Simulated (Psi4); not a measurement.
# C2H2ClF (SMILES C=C(F)Cl): MP2/def2-SVPD

Aim: the vertical ionisation energy of C2H2ClF at MP2/def2-SVPD, from 2 runs. 

Program for the calculation: Psi4 1.11.

2 further runs of the same task are left out: 2 set aside as unsound or not needed.

**1. The structure to begin with**

C2H2ClF: 6 atoms, total charge 0, spin state singlet. As SMILES, `C=C(F)Cl`. Geometry: relaxed at PBE0-D4/def2-TZVP.

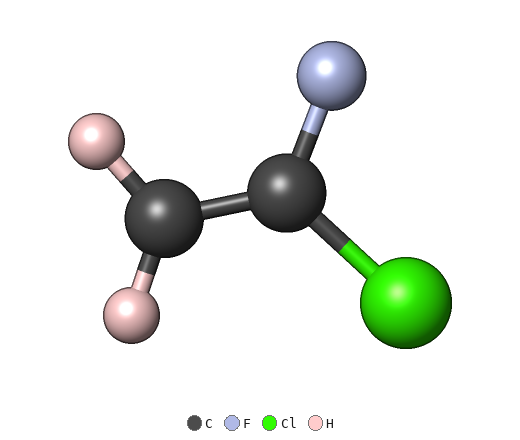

Viewed from a chosen angle; carbon dark grey, fluorine light blue, chlorine green, hydrogen pink.

**2. A single-point energy at MP2/def2-SVPD**

c2h2clf.xyz

```xyz
6
C2H2ClF
C     -0.311700     0.672400     0.122900
C      0.305000    -0.469200    -0.106800
F      1.613300    -0.550900    -0.295000
Cl    -0.446400    -2.001200    -0.200600
H      0.261700     1.588400     0.162100
H     -1.379800     0.696600     0.271100
```

c2h2clf.py

```python
import psi4

psi4.set_memory('1600 MB')
psi4.set_num_threads(1)
psi4.set_output_file('psi4.out', False)

with open('c2h2clf.xyz') as f:
    atoms = ''.join(f.readlines()[2:])
mol = psi4.geometry('0 1\n' + atoms + 'symmetry c1')

psi4.set_options({
    'basis': 'def2-SVPD',
    'puream': True,
    'e_convergence': 1e-09,
    'd_convergence': 1e-08,
    'scf_type': 'pk',
    'num_frozen_docc': 8,
    'mp2_type': 'conv',
})

result = psi4.energy('mp2')
print(f'mp2 energy: {result:.10f} Eh')
```

Run with:

```sh
python c2h2clf.py
```

psi4.out:

```text
[...]
  Running in c1 symmetry.
[...]
  Nuclear repulsion =  150.150093406506926
[...]
  Multiplicity = 1
[...]
  Nalpha       = 20
  Nbeta        = 20
[...]
    Number of basis functions: 106
[...]
   @RHF iter   1:  -635.43729174897294   -3.04142e-01   3.90613e-03 ADIIS/DIIS
[...]
   @RHF iter  12:  -635.53077427600749   -1.28466e-11   5.77117e-09 DIIS
[...]
    Orbital Energies [Eh]
    ---------------------
    Doubly Occupied:
       1A   -104.836883     2A    -26.341138     3A    -11.401883
       4A    -11.260394     5A    -10.596365     6A     -8.071707
       7A     -8.067974     8A     -8.067973     9A     -1.645325
      10A     -1.179605    11A     -1.036896    12A     -0.844094
      13A     -0.745172    14A     -0.731923    15A     -0.711047
      16A     -0.613086    17A     -0.578237    18A     -0.524270
      19A     -0.486396    20A     -0.385492
[...]
  @RHF Final Energy:  -635.53077427600749
   => Energetics <=
    Nuclear Repulsion Energy =            150.1500934065069259
    One-Electron Energy =               -1175.1100179010174998
    Two-Electron Energy =                 389.4291502185032527
    Total Energy =                       -635.5307742760073779
[...]
 Multipole Moments:
 ------------------------------------------------------------------------------------
     Multipole            Electronic (a.u.)      Nuclear  (a.u.)        Total (a.u.)
 ------------------------------------------------------------------------------------
 L = 1.  Multiply by 2.5417464519 to convert [e a0] to [Debye]
 Dipole X            :          1.7615636           -2.1642421           -0.4026785
 Dipole Y            :         -4.0225229            4.5090640            0.4865411
 Dipole Z            :         -0.7535531            0.8704583            0.1169052
 Magnitude           :                                                    0.6422920
[...]
	SCS-MP2 Total Energy (a.u.)        :  -636.12580337554994
	SOS-MP2 Total Energy (a.u.)        :  -636.07200190432457
	SCSN-MP2 Total Energy (a.u.)       :  -635.81484604407808
[...]
	SOS-PI-MP2 Total Energy (a.u.)     :  -636.16220650904415
[...]
	MP2 Total Energy (a.u.)            :  -636.14320171328154
[...]
```

Standard output:

```text
mp2 energy: -636.1432017133 Eh
```

Wall time 7.8 s (1 thread of AMD EPYC 7R43 (Zen 3), shared host); peak memory 0.7 GiB.

**3. The doublet cation, same level**

c2h2clf.json

```json
{
  "schema_name": "qcschema_input",
  "schema_version": 1,
  "molecule": {
    "schema_name": "qcschema_molecule",
    "schema_version": 2,
    "symbols": ["C", "C", "F", "Cl", "H", "H"],
    "geometry": [-0.58902763, 1.27065185, 0.23224734, 0.57636647, -0.8866595, -0.20182275, 3.04869516, -1.04105012, -0.55746921, -0.84357374, -3.78171992, -0.37907906, 0.49454133, 3.00164098, 0.3063246, -2.60744411, 1.31638322, 0.51230475],
    "molecular_charge": 1,
    "molecular_multiplicity": 2,
    "fix_symmetry": "c1"
  },
  "driver": "energy",
  "model": {
    "method": "mp2",
    "basis": "def2-SVPD"
  },
  "keywords": {
    "reference": "uhf",
    "puream": true,
    "e_convergence": 1e-09,
    "d_convergence": 1e-08,
    "scf_type": "pk",
    "num_frozen_docc": 8,
    "mp2_type": "conv",
    "maxiter": 200
  }
}
```

Run with:

```sh
psi4 --qcschema c2h2clf.json -n 1 --memory 1600MB
```

stdout:

```text
[...]
  Running in c1 symmetry.
[...]
  Nuclear repulsion =  150.150093414112575
[...]
  Multiplicity = 2
[...]
  Nalpha       = 20
  Nbeta        = 19
[...]
    Number of basis functions: 106
[...]
   @UHF iter   1:  -635.08099312506704    5.21569e-02   3.90325e-03 ADIIS/DIIS
[...]
   @UHF iter  17:  -635.19016519706690   -8.52651e-12   8.18438e-09 DIIS
[...]
   @S^2 Observed:                7.584184172E-01
[...]
    Orbital Energies [Eh]
    ---------------------
    Alpha Occupied:
       1A   -105.100184     2A    -26.610755     3A    -11.731450
       4A    -11.585835     5A    -10.857006     6A     -8.331311
       7A     -8.331100     8A     -8.327099     9A     -1.910435
      10A     -1.462504    11A     -1.354367    12A     -1.111327
      13A     -1.011614    14A     -1.000627    15A     -1.000611
      16A     -0.897221    17A     -0.846067    18A     -0.802388
      19A     -0.729784    20A     -0.702053
    Alpha Virtual:
      21A     -0.159444    22A     -0.081538    23A     -0.070050
      24A     -0.037192    25A     -0.021920    26A     -0.017040
[...]
  @UHF Final Energy:  -635.19016519706690
   => Energetics <=
    Nuclear Repulsion Energy =            150.1500934141125754
    One-Electron Energy =               -1164.2712924711292999
    Two-Electron Energy =                 378.9310338599498778
    Total Energy =                       -635.1901651970667899
  UHF NO Occupations:
  HONO-2 :   18  A 1.9986909
  HONO-1 :   19  A 1.9981135
[...]
 Multipole Moments:
 ------------------------------------------------------------------------------------
     Multipole            Electronic (a.u.)      Nuclear  (a.u.)        Total (a.u.)
 ------------------------------------------------------------------------------------
 L = 1.  Multiply by 2.5417464519 to convert [e a0] to [Debye]
 Dipole X            :          1.2845794           -2.1642421           -0.8796627
 Dipole Y            :         -2.8977786            4.5090640            1.6112854
 Dipole Z            :         -0.5449535            0.8704583            0.3255048
 Magnitude           :                                                    1.8644035
[...]
	SCS-MP2 Total Energy (a.u.)        :  -635.74712624660549
	SOS-MP2 Total Energy (a.u.)        :  -635.69641983216934
	SCSN-MP2 Total Energy (a.u.)       :  -635.45789506528968
[...]
	SOS-PI-MP2 Total Energy (a.u.)     :  -635.78079560468632
[...]
	MP2 Total Energy (a.u.)            :  -635.76416330296058
[...]
```

The result, in JSON:

```text
{
 "driver": "energy",
 "model": {
  "method": "mp2",
  "basis": "def2-SVPD"
 },
 "success": true,
 "return_result": -635.7641633029606,
 "properties": {
  "calcinfo_nbasis": 106,
  "calcinfo_nmo": 106,
  "calcinfo_nalpha": 20,
  "calcinfo_nbeta": 19,
  "calcinfo_natom": 6,
  "nuclear_repulsion_energy": 150.15009341411258,
  "return_energy": -635.7641633029606,
  "scf_one_electron_energy": -1164.2712924711293,
  "scf_two_electron_energy": 378.9310338599499,
  "scf_dipole_moment": [-0.8796626659040836, 1.6112854361652151, 0.32550484525656276],
  "scf_total_energy": -635.1901651970669,
  "scf_iterations": 17,
  "mp2_same_spin_correlation_energy": -0.1521192433083792,
  "mp2_opposite_spin_correlation_energy": -0.4218788625853182,
  "mp2_singles_energy": 0.0,
  "mp2_doubles_energy": -0.5739981058936974,
  "mp2_correlation_energy": -0.5739981058936792,
  "mp2_total_energy": -635.7641633029606
 }
}
```

Wall time 11 s (1 thread of AMD EPYC 7R43 (Zen 3), shared host); peak memory 0.7 GiB.

**4. Summary of results**

Level: MP2/def2-SVPD, 8 core orbitals frozen.

```
                                                                  quantity          value
                                             singlet C2H2ClF: total energy  -636.14320 Eh
                      singlet C2H2ClF: HOMO energy (Hartree–Fock orbitals)      -10.49 eV
                      singlet C2H2ClF: LUMO energy (Hartree–Fock orbitals)        2.64 eV
                    singlet C2H2ClF: HOMO–LUMO gap (Hartree–Fock orbitals)       13.13 eV
              singlet C2H2ClF: correlation energy (8 core orbitals frozen)     -612.4 mEh
                                              doublet cation: total energy  -635.76416 Eh
doublet cation: HOMO energy (Hartree–Fock orbitals) (highest over α and β)      -19.10 eV
 doublet cation: LUMO energy (Hartree–Fock orbitals) (lowest over α and β)       -8.09 eV
               doublet cation: correlation energy (8 core orbitals frozen)     -574.0 mEh
                         doublet cation: ⟨S²⟩ of the reference determinant          0.758
                        vertical ionisation energy (to the doublet cation)      10.314 eV
```

In words: The vertical ionisation energy comes to 10.31 eV (995 kJ/mol).
